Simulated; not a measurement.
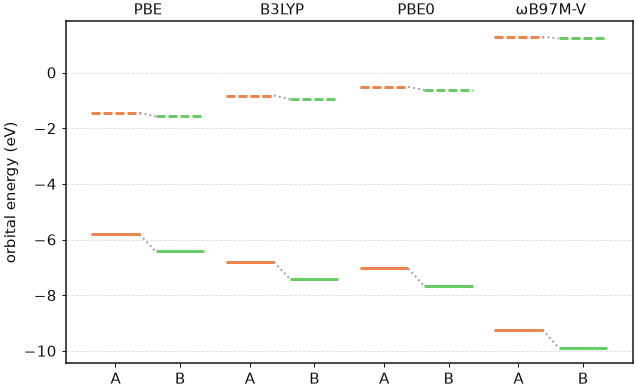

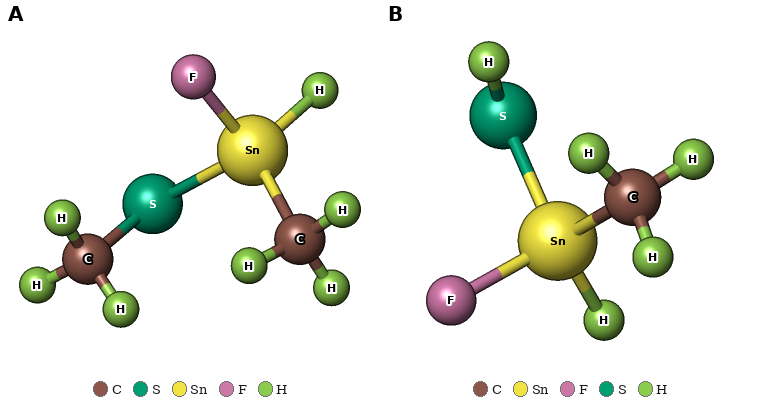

One change: A, C₂H₇FSSn (SMILES C[S][Sn@H]([CH3])[F]), becomes B, CH₅FSSn (SMILES [CH3][Sn@@H]([F])[SH]). CH₃ on S is replaced by H. HOMO (solid) and LUMO (dashed) computed in def2-TZVPP at PBE0-D4/def2-TZVP geometries, both minima by their frequencies, gas phase. Empty levels above zero depend strongly on the basis.

What does the change do to HOMO and LUMO?

Answer. PBE: the HOMO falls by 0.61 eV, the LUMO falls by 0.13 eV, and the separation goes from 4.37 to 4.85 eV. B3LYP: the HOMO falls by 0.62 eV, the LUMO falls by 0.13 eV, and the separation goes from 5.98 to 6.47 eV. PBE0: the HOMO falls by 0.64 eV, the LUMO falls by 0.12 eV, and the separation goes from 6.53 to 7.05 eV. ωB97M-V: the HOMO falls by 0.65 eV, the LUMO falls by 0.06 eV, and the separation goes from 10.53 to 11.12 eV.

Do the functionals agree on the effect?

Answer. They agree on the direction for both levels; the HOMO shift lies between −0.65 and −0.61 eV and the LUMO shift between −0.13 and −0.06 eV, while the separations themselves differ by up to 6.3 eV between functionals.

Known limits of this run: core potentials past krypton; spin-orbit coupling is left out, and with Sn it can shift these values; one conformer of each flexible molecule.
